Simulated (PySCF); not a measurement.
**C2H6N2SeSi: core binding energies at several levels of theory**

Aim: compute the core binding energies of C2H6N2SeSi (`N#C[Si@H](N)C[SeH]`) at several levels, and see how far they spread and what each costs.

The runs use PySCF 2.14.0, with density-fitted response routines of our own; the level of theory stands in each step. All values are computed, except where a source is named. Atoms are numbered from 0 throughout.

## Step 1: The molecule as given

12 atoms, charge 0, multiplicity 1; geometry from: GFN2-xTB. The atoms were then displaced at random by about 0.01 Å, so the start is not that level's minimum.

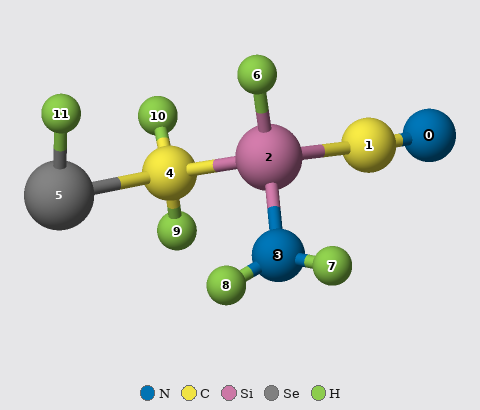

The starting geometry (nitrogen blue, carbon yellow, silicon pink, selenium grey, hydrogen green), atoms numbered.

## Step 2: Relaxing the molecule at PBE0-D3(BJ)/def2-SVP

Job settings and geometry (Å):

```
{"job": {"xc": "PBE0", "basis": "def2-SVP", "d3": "d3bj", "grid": 1, "shake": 0.01, "kind": "geom"}, "charge": 0, "multiplicity": 1}
N     -2.357130    -1.841360    -1.611100
C     -1.710940    -1.172590    -0.955370
Si    -0.655790    -0.122710     0.157270
N     -0.773130     1.487800    -0.402750
C      1.175530    -0.618230    -0.150390
Se     2.429390     0.511460     0.883870
H     -1.007640    -0.446290     1.550250
H     -1.694880     1.930770    -0.457910
H     -0.090700     2.167980    -0.171880
H      1.461670    -0.459040    -1.169570
H      1.377200    -1.651870     0.125620
H      1.886110     0.185790     2.192940
```

The run is started by

```sh
> OMP_NUM_THREADS=1 python probes_run.py task.json out
```

One launch serves the whole session: the jobs run in the order shown.

The log of the run:

```text
step   0  E = -2879.24690508  max force = 0.035054
step   1  E = -2879.25113666  max force = 0.010859
step   2  E = -2879.25193740  max force = 0.004148
step   3  E = -2879.25212360  max force = 0.001248
step   4  E = -2879.25216188  max force = 0.000958
step   5  E = -2879.25220451  max force = 0.000802
step   6  E = -2879.25222451  max force = 0.000554
step   7  E = -2879.25223617  max force = 0.000243
optimisation converged
```

Wall time 75 s (1 thread of Arm Neoverse V1, shared host); peak memory 0.54 GiB.

Step by step:

| step | energy from step 0 (eV) | largest force component (eV/Å) |
| --- | --- | --- |
| 0 | 0.0000 | 1.8025 |
| 1 | -0.1151 | 0.5584 |
| 2 | -0.1369 | 0.2133 |
| 3 | -0.1420 | 0.0642 |
| 4 | -0.1430 | 0.0493 |
| 5 | -0.1442 | 0.0412 |
| 6 | -0.1447 | 0.0285 |
| 7 | -0.1451 | 0.0125 |

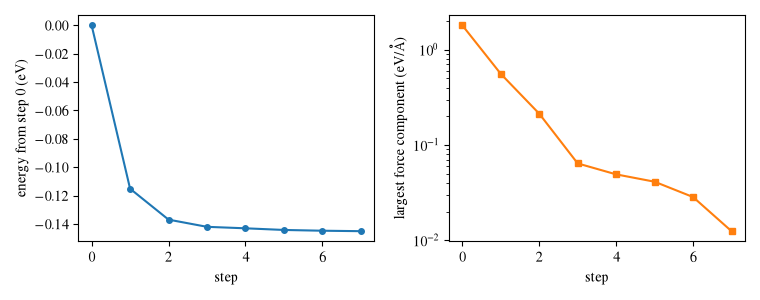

Energy and largest force along the relaxation.

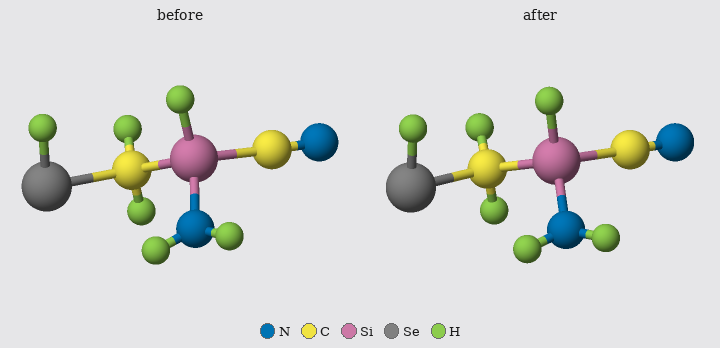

The geometry before (left) and after (right).

Distances of close pairs at the start and the end, largest changes first:

| bond | before (Å) | after (Å) | change (Å) |
| --- | --- | --- | --- |
| Si2–C4 | 1.922 | 1.871 | -0.051 |
| C4–H9 | 1.070 | 1.101 | +0.030 |
| N3–H8 | 0.991 | 1.016 | +0.025 |
| Si2–H6 | 1.473 | 1.496 | +0.023 |
| N0–C1 | 1.138 | 1.160 | +0.022 |
| Se5–H11 | 1.454 | 1.473 | +0.019 |
| C4–Se5 | 1.979 | 1.962 | -0.018 |
| N3–H7 | 1.024 | 1.013 | -0.011 |

The final coordinates are the input of the step that follows.

| at the end point | value |
| --- | --- |
| point group (found at 0.08 Å tolerance) | C1 |
| rotational constants (GHz, main isotopes) | 4.991, 0.741, 0.673 |
| dipole moment (D) | 3.54 |

## Step 3: Core holes by ΔSCF: SCAN, X2C

Job settings and geometry (Å):

```
{"job": {"kind": "xps"}, "charge": 0, "multiplicity": 1}
N     -2.030418    -2.090239    -1.760151
C     -1.487573    -1.343053    -1.058320
Si    -0.580376    -0.166877     0.075720
N     -0.865210     1.408924    -0.538018
C      1.254039    -0.531129     0.009071
Se     2.227453     0.790550     1.083514
H     -1.082797    -0.487823     1.447327
H     -1.804906     1.720418    -0.755072
H     -0.287232     2.164733    -0.182907
H      1.620632    -0.391904    -1.019546
H      1.514646    -1.548833     0.332555
H      1.557763     0.446770     2.349642
```

Method: delta-SCF UKS SCAN, pcX-2 on the ionised atom, pcseg-1 elsewhere, spin-free X2C.

The log of the run:

```text
ground state, core basis on atom 0 (N), 162 functions
  cycle   1  E = -2902.72298772  |g| = 5.93e-01
  cycle   2  E = -2902.52717592  |g| = 1.07e+00
  cycle   3  E = -2902.77825483  |g| = 3.63e-01
  cycle   4  E = -2902.80674452  |g| = 8.15e-02
  cycle   5  E = -2902.80833520  |g| = 2.22e-02
  cycle   6  E = -2902.80846132  |g| = 4.17e-03
  cycle   7  E = -2902.80847075  |g| = 1.93e-03
  cycle   8  E = -2902.80846856  |g| = 5.65e-04
  cycle   9  E = -2902.80846703  |g| = 1.33e-04
  E(ground) = -2902.85735542 Eh
hole in N 1s of atom 0
  cycle   1  E = -2887.21169201  |g| = 1.84e+00
  cycle   2  E = -2882.70700469  |g| = 2.80e+00
  cycle   3  E = -2887.04890656  |g| = 1.16e+00
  cycle   4  E = -2887.68030391  |g| = 7.54e-01
  cycle   5  E = -2887.67573670  |g| = 5.99e-01
  cycle   6  E = -2887.88684626  |g| = 2.20e-01
  cycle   7  E = -2887.89016489  |g| = 1.92e-01
  cycle   8  E = -2887.92276360  |g| = 3.95e-02
  cycle   9  E = -2887.92378597  |g| = 1.07e-02
  cycle  10  E = -2887.92388630  |g| = 9.22e-03
  cycle  11  E = -2887.92397812  |g| = 5.48e-03
  cycle  12  E = -2887.92401559  |g| = 3.52e-03
  cycle  13  E = -2887.92402576  |g| = 1.18e-03
  cycle  14  E = -2887.92402998  |g| = 4.98e-04
  E(ion) = -2887.97288996 Eh   <S^2> = 0.8422   hole on atom = 1.000   binding energy = 405.027 eV
ground state, core basis on atom 1 (C), 162 functions
  cycle   1  E = -2902.79840840  |g| = 5.85e-02
  cycle   2  E = -2902.79789877  |g| = 5.15e-02
  cycle   3  E = -2902.79745321  |g| = 6.74e-02
  cycle   4  E = -2902.79849249  |g| = 5.15e-03
  cycle   5  E = -2902.79849548  |g| = 1.00e-03
  cycle   6  E = -2902.79849692  |g| = 2.17e-04
  E(ground) = -2902.85072240 Eh
hole in C 1s of atom 1
  cycle   1  E = -2891.53108073  |g| = 1.50e+00
  cycle   2  E = -2886.08923968  |g| = 2.73e+00
  cycle   3  E = -2887.42066628  |g| = 1.85e+00
  cycle   4  E = -2891.70092590  |g| = 9.46e-01
  cycle   5  E = -2890.85456754  |g| = 9.53e-01
  cycle   6  E = -2892.02072817  |g| = 2.95e-01
  cycle   7  E = -2892.06594072  |g| = 1.83e-01
  cycle   8  E = -2892.07814425  |g| = 1.04e-01
  cycle   9  E = -2892.08610916  |g| = 2.79e-02
  cycle  10  E = -2892.08656066  |g| = 1.32e-02
  cycle  11  E = -2892.08669039  |g| = 5.72e-03
  cycle  12  E = -2892.08670928  |g| = 4.93e-03
  cycle  13  E = -2892.08674128  |g| = 1.89e-03
  cycle  14  E = -2892.08675130  |g| = 8.41e-04
  cycle  15  E = -2892.08675270  |g| = 7.33e-04
  cycle  16  E = -2892.08675219  |g| = 4.30e-04
  E(ion) = -2892.13722794 Eh   <S^2> = 0.8317   hole on atom = 1.000   binding energy = 291.529 eV
ground state, core basis on atom 2 (Si), 173 functions
  cycle   1  E = -2902.89533739  |g| = 2.90e-01
  cycle   2  E = -2902.89344504  |g| = 1.04e-01
  cycle   3  E = -2902.88057442  |g| = 2.54e-01
  cycle   4  E = -2902.89570975  |g| = 2.10e-02
  cycle   5  E = -2902.89578216  |g| = 3.54e-03
  cycle   6  E = -2902.89578508  |g| = 1.04e-03
  cycle   7  E = -2902.89578600  |g| = 2.47e-04
  E(ground) = -2902.90445272 Eh
hole in Si 1s of atom 2
  cycle   1  E = -2833.92659524  |g| = 4.35e+00
  cycle   2  E = -2832.49876325  |g| = 2.67e+00
  cycle   3  E = -2830.99197412  |g| = 2.22e+00
  cycle   4  E = -2834.72876123  |g| = 7.22e-01
  cycle   5  E = -2834.77839663  |g| = 6.40e-01
  cycle   6  E = -2834.97237202  |g| = 1.43e-01
  cycle   7  E = -2834.98310134  |g| = 5.88e-02
  cycle   8  E = -2834.98482949  |g| = 1.83e-02
  cycle   9  E = -2834.98499918  |g| = 5.55e-03
  cycle  10  E = -2834.98502063  |g| = 1.46e-03
  cycle  11  E = -2834.98502163  |g| = 6.24e-04
  cycle  12  E = -2834.98502221  |g| = 2.92e-04
  E(ion) = -2835.00245497 Eh   <S^2> = 0.7522   hole on atom = 1.000   binding energy = 1847.707 eV
hole in Si 2p of atom 2
  cycle   1  E = -2898.58740215  |g| = 1.24e+00
  cycle   2  E = -2897.59021971  |g| = 1.66e+00
  cycle   3  E = -2898.49739240  |g| = 8.90e-01
  cycle   4  E = -2898.84129573  |g| = 3.86e-01
  cycle   5  E = -2898.90168623  |g| = 1.52e-01
  cycle   6  E = -2898.91335035  |g| = 4.65e-02
  cycle   7  E = -2898.91450292  |g| = 1.38e-02
  cycle   8  E = -2898.91459193  |g| = 4.83e-03
  cycle   9  E = -2898.91461101  |g| = 1.25e-03
  cycle  10  E = -2898.91461265  |g| = 4.47e-04
  E(ion) = -2898.93515593 Eh   <S^2> = 0.7517   hole on atom = 1.003   binding energy = 108.010 eV
  2p3/2 = 107.763 eV   2p1/2 = 108.388 eV
ground state, core basis on atom 3 (N), 162 functions
  cycle   1  E = -2902.80892479  |g| = 7.59e-02
  cycle   2  E = -2902.80890353  |g| = 2.68e-02
  cycle   3  E = -2902.80887140  |g| = 3.02e-02
  cycle   4  E = -2902.80906050  |g| = 7.42e-03
  cycle   5  E = -2902.80907159  |g| = 3.45e-03
  cycle   6  E = -2902.80907111  |g| = 3.75e-04
  E(ground) = -2902.85746208 Eh
hole in N 1s of atom 3
  cycle   1  E = -2887.21954941  |g| = 1.86e+00
  cycle   2  E = -2885.62449444  |g| = 2.33e+00
  cycle   3  E = -2887.71288840  |g| = 6.17e-01
  cycle   4  E = -2887.70134375  |g| = 6.59e-01
  cycle   5  E = -2887.87652141  |g| = 3.04e-01
  cycle   6  E = -2887.92039095  |g| = 5.73e-02
  cycle   7  E = -2887.92201675  |g| = 2.00e-02
  cycle   8  E = -2887.92223325  |g| = 8.16e-03
  cycle   9  E = -2887.92226860  |g| = 2.56e-03
  cycle  10  E = -2887.92227224  |g| = 8.66e-04
  cycle  11  E = -2887.92227175  |g| = 2.89e-04
  E(ion) = -2887.97010020 Eh   <S^2> = 0.7646   hole on atom = 1.000   binding energy = 405.106 eV
ground state, core basis on atom 4 (C), 162 functions
  cycle   1  E = -2902.79704553  |g| = 5.74e-02
  cycle   2  E = -2902.79700554  |g| = 2.09e-02
  cycle   3  E = -2902.79687401  |g| = 3.12e-02
  cycle   4  E = -2902.79709794  |g| = 1.06e-02
  cycle   5  E = -2902.79711929  |g| = 2.43e-03
  cycle   6  E = -2902.79712286  |g| = 2.57e-04
  E(ground) = -2902.84688409 Eh
hole in C 1s of atom 4
  cycle   1  E = -2891.50834328  |g| = 1.51e+00
  cycle   2  E = -2890.41831226  |g| = 2.03e+00
  cycle   3  E = -2891.97518696  |g| = 5.01e-01
  cycle   4  E = -2891.94522631  |g| = 5.53e-01
  cycle   5  E = -2892.08331266  |g| = 1.74e-01
  cycle   6  E = -2892.09761340  |g| = 3.28e-02
  cycle   7  E = -2892.09807801  |g| = 1.51e-02
  cycle   8  E = -2892.09818310  |g| = 4.81e-03
  cycle   9  E = -2892.09819869  |g| = 1.21e-03
  cycle  10  E = -2892.09820277  |g| = 6.53e-04
  cycle  11  E = -2892.09820230  |g| = 2.31e-04
  E(ion) = -2892.14763668 Eh   <S^2> = 0.7723   hole on atom = 1.000   binding energy = 291.141 eV
```

Run time: 49 s. Hardware: 1 thread of Arm Neoverse V1, shared host; peak memory 0.66 GiB.

The holes in one table. −ε is the ground-state orbital energy:

| hole | stands for | environment | ΔSCF (eV; 2p as the shell's mean) | −ε (eV) | ⟨S²⟩ |
| --- | --- | --- | --- | --- | --- |
| N1s on N0 | N0 | nitrile nitrogen | 405.03 | 386.2 | 0.842 |
| C1s on C1 | C1 | nitrile carbon | 291.53 | 274.2 | 0.832 |
| Si1s on Si2 | Si2 | silicon bonded to 2 C, N, H | 1847.71 | 1794.5 | 0.752 |
| Si2p on Si2 | Si2 | silicon bonded to 2 C, N, H | 107.97 | 97.3 | 0.752 |
| N1s on N3 | N3 | nitrogen bonded to Si, 2 H | 405.11 | 386.1 | 0.765 |
| C1s on C4 | C4 | sp3 CH2 bonded to Se and Si | 291.14 | 274.8 | 0.772 |

With the spin-orbit splitting: Si2 2p3/2 107.76, 2p1/2 108.39 eV. The table gives each 2p level as the mean over the whole 2p shell (two parts 2p3/2, one part 2p1/2), which differs a little from the single hole in the log.

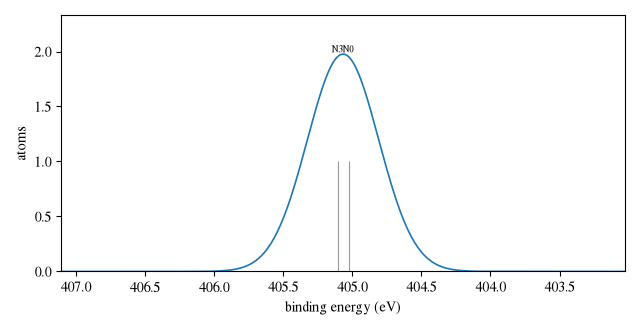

The N1s photoelectron lines, weighted by the number of atoms. Lines are broadened to a width of 0.60 eV (Gaussian).

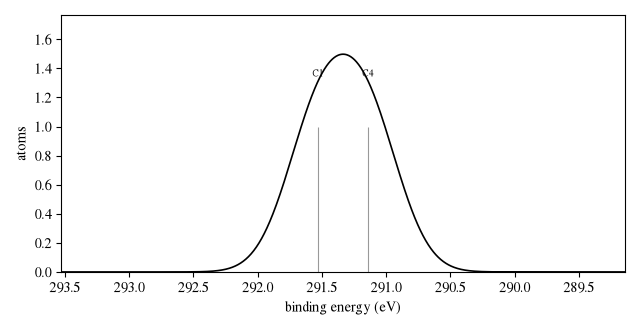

The C1s photoelectron lines, weighted by the number of atoms. Lines are broadened to a width of 0.60 eV (Gaussian).

## Step 4: Core-electron binding energies: B3LYP, X2C

Same as in step 3 but for these lines:

```diff
@@ -1,2 +1,2 @@
-{"job": {"kind": "xps"}, "charge": 0, "multiplicity": 1}
+{"job": {"kind": "xps", "xc": "B3LYP"}, "charge": 0, "multiplicity": 1}
 N     -2.030418    -2.090239    -1.760151
```

With the program's defaults for keys left out, this is: delta-SCF UKS B3LYP, pcX-2 on the ionised atom, pcseg-1 elsewhere, spin-free X2C.

The log of the run:

```text
ground state, core basis on atom 0 (N), 162 functions
  cycle   1  E = -2902.77817006  |g| = 5.52e-01
  cycle   2  E = -2902.60020183  |g| = 1.05e+00
  cycle   3  E = -2902.83970847  |g| = 2.37e-01
  cycle   4  E = -2902.85114696  |g| = 6.25e-02
  cycle   5  E = -2902.85199381  |g| = 1.59e-02
  cycle   6  E = -2902.85205980  |g| = 2.55e-03
  cycle   7  E = -2902.85206156  |g| = 7.96e-04
  cycle   8  E = -2902.85206182  |g| = 3.18e-04
  E(ground) = -2902.85507495 Eh
hole in N 1s of atom 0
  cycle   1  E = -2887.26437217  |g| = 1.85e+00
  cycle   2  E = -2882.84258230  |g| = 2.81e+00
  cycle   3  E = -2887.26589233  |g| = 1.05e+00
  cycle   4  E = -2887.77224596  |g| = 6.76e-01
  cycle   5  E = -2887.92464424  |g| = 3.04e-01
  cycle   6  E = -2887.96079123  |g| = 5.73e-02
  cycle   7  E = -2887.96280621  |g| = 2.47e-02
  cycle   8  E = -2887.96305906  |g| = 1.27e-02
  cycle   9  E = -2887.96315020  |g| = 4.47e-03
  cycle  10  E = -2887.96317040  |g| = 1.82e-03
  cycle  11  E = -2887.96317760  |g| = 1.39e-03
  cycle  12  E = -2887.96317738  |g| = 8.10e-04
  cycle  13  E = -2887.96317903  |g| = 2.30e-04
  E(ion) = -2887.96622513 Eh   <S^2> = 0.7882   hole on atom = 1.000   binding energy = 405.146 eV
ground state, core basis on atom 1 (C), 162 functions
  cycle   1  E = -2902.84406993  |g| = 5.42e-02
  cycle   2  E = -2902.84238572  |g| = 9.51e-02
  cycle   3  E = -2902.84422237  |g| = 2.43e-02
  cycle   4  E = -2902.84435164  |g| = 2.80e-03
  cycle   5  E = -2902.84435448  |g| = 4.82e-04
  E(ground) = -2902.84731237 Eh
hole in C 1s of atom 1
  cycle   1  E = -2891.58103278  |g| = 1.51e+00
  cycle   2  E = -2886.16728205  |g| = 2.73e+00
  cycle   3  E = -2887.74669464  |g| = 1.78e+00
  cycle   4  E = -2891.77532278  |g| = 9.12e-01
  cycle   5  E = -2890.86965709  |g| = 9.77e-01
  cycle   6  E = -2892.09502718  |g| = 2.04e-01
  cycle   7  E = -2892.11070984  |g| = 1.56e-01
  cycle   8  E = -2892.11886204  |g| = 7.87e-02
  cycle   9  E = -2892.12288073  |g| = 2.57e-02
  cycle  10  E = -2892.12346663  |g| = 7.86e-03
  cycle  11  E = -2892.12349435  |g| = 5.47e-03
  cycle  12  E = -2892.12351177  |g| = 2.95e-03
  cycle  13  E = -2892.12352108  |g| = 1.07e-03
  cycle  14  E = -2892.12352320  |g| = 1.06e-03
  cycle  15  E = -2892.12352546  |g| = 5.90e-04
  cycle  16  E = -2892.12352576  |g| = 1.05e-04
  E(ion) = -2892.12653302 Eh   <S^2> = 0.7820   hole on atom = 1.000   binding energy = 291.727 eV
ground state, core basis on atom 2 (Si), 173 functions
  cycle   1  E = -2902.91284190  |g| = 1.67e-01
  cycle   2  E = -2902.91297700  |g| = 4.28e-02
  cycle   3  E = -2902.91308885  |g| = 2.30e-02
  cycle   4  E = -2902.91317184  |g| = 6.47e-03
  cycle   5  E = -2902.91318145  |g| = 2.39e-03
  cycle   6  E = -2902.91318205  |g| = 5.77e-04
  cycle   7  E = -2902.91318242  |g| = 6.69e-05
  E(ground) = -2902.91634903 Eh
hole in Si 1s of atom 2
  cycle   1  E = -2833.98387988  |g| = 4.39e+00
  cycle   2  E = -2833.76386090  |g| = 2.28e+00
  cycle   3  E = -2834.07913819  |g| = 1.36e+00
  cycle   4  E = -2834.80666854  |g| = 7.37e-01
  cycle   5  E = -2835.03101602  |g| = 2.40e-01
  cycle   6  E = -2835.05795251  |g| = 5.99e-02
  cycle   7  E = -2835.05946641  |g| = 2.43e-02
  cycle   8  E = -2835.05975304  |g| = 3.90e-03
  cycle   9  E = -2835.05976072  |g| = 8.06e-04
  cycle  10  E = -2835.05976163  |g| = 2.03e-04
  E(ion) = -2835.06293266 Eh   <S^2> = 0.7517   hole on atom = 1.000   binding energy = 1846.386 eV
hole in Si 2p of atom 2
  cycle   1  E = -2898.61416321  |g| = 1.24e+00
  cycle   2  E = -2898.28750153  |g| = 1.28e+00
  cycle   3  E = -2898.72352164  |g| = 6.83e-01
  cycle   4  E = -2898.92122687  |g| = 2.25e-01
  cycle   5  E = -2898.94164714  |g| = 6.68e-02
  cycle   6  E = -2898.94373175  |g| = 2.48e-02
  cycle   7  E = -2898.94402881  |g| = 4.20e-03
  cycle   8  E = -2898.94404008  |g| = 9.15e-04
  cycle   9  E = -2898.94404167  |g| = 3.06e-04
  E(ion) = -2898.94722435 Eh   <S^2> = 0.7518   hole on atom = 1.002   binding energy = 108.005 eV
  2p3/2 = 107.751 eV   2p1/2 = 108.372 eV
ground state, core basis on atom 3 (N), 162 functions
  cycle   1  E = -2902.85293297  |g| = 5.43e-02
  cycle   2  E = -2902.85290429  |g| = 2.28e-02
  cycle   3  E = -2902.85289540  |g| = 2.42e-02
  cycle   4  E = -2902.85301080  |g| = 6.26e-03
  cycle   5  E = -2902.85301990  |g| = 1.76e-03
  cycle   6  E = -2902.85301963  |g| = 1.38e-04
  E(ground) = -2902.85605240 Eh
hole in N 1s of atom 3
  cycle   1  E = -2887.27453740  |g| = 1.87e+00
  cycle   2  E = -2886.36508207  |g| = 2.16e+00
  cycle   3  E = -2887.88019708  |g| = 4.20e-01
  cycle   4  E = -2887.88506231  |g| = 4.18e-01
  cycle   5  E = -2887.95822666  |g| = 1.51e-01
  cycle   6  E = -2887.96843078  |g| = 2.46e-02
  cycle   7  E = -2887.96875053  |g| = 5.38e-03
  cycle   8  E = -2887.96876626  |g| = 2.78e-03
  cycle   9  E = -2887.96877057  |g| = 9.40e-04
  cycle  10  E = -2887.96877040  |g| = 3.20e-04
  E(ion) = -2887.97192328 Eh   <S^2> = 0.7583   hole on atom = 1.000   binding energy = 405.018 eV
ground state, core basis on atom 4 (C), 162 functions
  cycle   1  E = -2902.84139548  |g| = 4.44e-02
  cycle   2  E = -2902.84127309  |g| = 3.01e-02
  cycle   3  E = -2902.84138624  |g| = 2.14e-02
  cycle   4  E = -2902.84149291  |g| = 6.76e-03
  cycle   5  E = -2902.84149657  |g| = 1.20e-03
  cycle   6  E = -2902.84149538  |g| = 1.45e-04
  E(ground) = -2902.84431592 Eh
hole in C 1s of atom 4
  cycle   1  E = -2891.56006049  |g| = 1.52e+00
  cycle   2  E = -2890.68667132  |g| = 1.95e+00
  cycle   3  E = -2892.07654504  |g| = 3.71e-01
  cycle   4  E = -2892.09096553  |g| = 3.31e-01
  cycle   5  E = -2892.13687665  |g| = 1.06e-01
  cycle   6  E = -2892.14197442  |g| = 1.69e-02
  cycle   7  E = -2892.14210056  |g| = 6.87e-03
  cycle   8  E = -2892.14212489  |g| = 1.70e-03
  cycle   9  E = -2892.14212656  |g| = 6.40e-04
  cycle  10  E = -2892.14212689  |g| = 2.73e-04
  E(ion) = -2892.14494490 Eh   <S^2> = 0.7631   hole on atom = 1.000   binding energy = 291.145 eV
```

Wall time 79 s (1 thread of Arm Neoverse V1, shared host); peak memory 0.78 GiB.

The holes in one table. −ε is the ground-state orbital energy:

| hole | stands for | environment | ΔSCF (eV; 2p as the shell's mean) | −ε (eV) | ⟨S²⟩ |
| --- | --- | --- | --- | --- | --- |
| N1s on N0 | N0 | nitrile nitrogen | 405.15 | 390.0 | 0.788 |
| C1s on C1 | C1 | nitrile carbon | 291.73 | 277.6 | 0.782 |
| Si1s on Si2 | Si2 | silicon bonded to 2 C, N, H | 1846.39 | 1804.0 | 0.752 |
| Si2p on Si2 | Si2 | silicon bonded to 2 C, N, H | 107.96 | 99.8 | 0.752 |
| N1s on N3 | N3 | nitrogen bonded to Si, 2 H | 405.02 | 389.8 | 0.758 |
| C1s on C4 | C4 | sp3 CH2 bonded to Se and Si | 291.14 | 278.1 | 0.763 |

With the spin-orbit splitting: Si2 2p3/2 107.75, 2p1/2 108.37 eV. The table gives each 2p level as the mean over the whole 2p shell (two parts 2p3/2, one part 2p1/2), which differs a little from the single hole in the log.

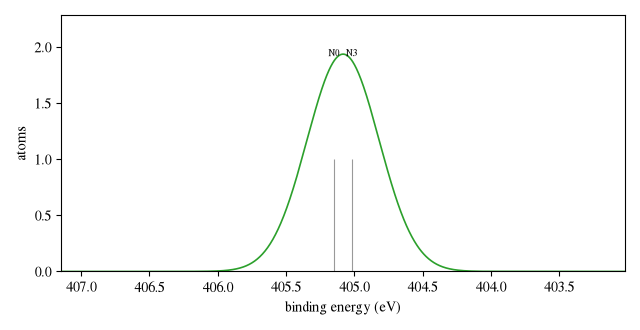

The N1s photoelectron lines, weighted by the number of atoms. Lines are broadened to a width of 0.60 eV (Gaussian).

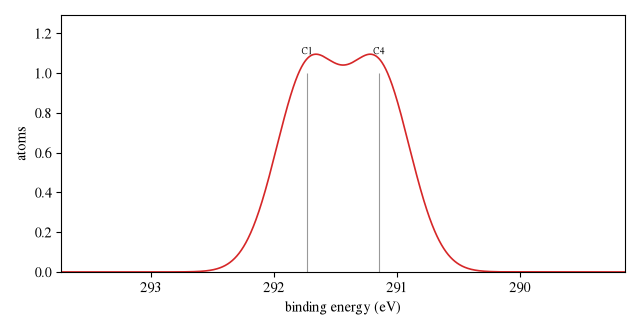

The C1s photoelectron lines, weighted by the number of atoms. Lines are broadened to a width of 0.60 eV (Gaussian).

[end of part 1 of 4]
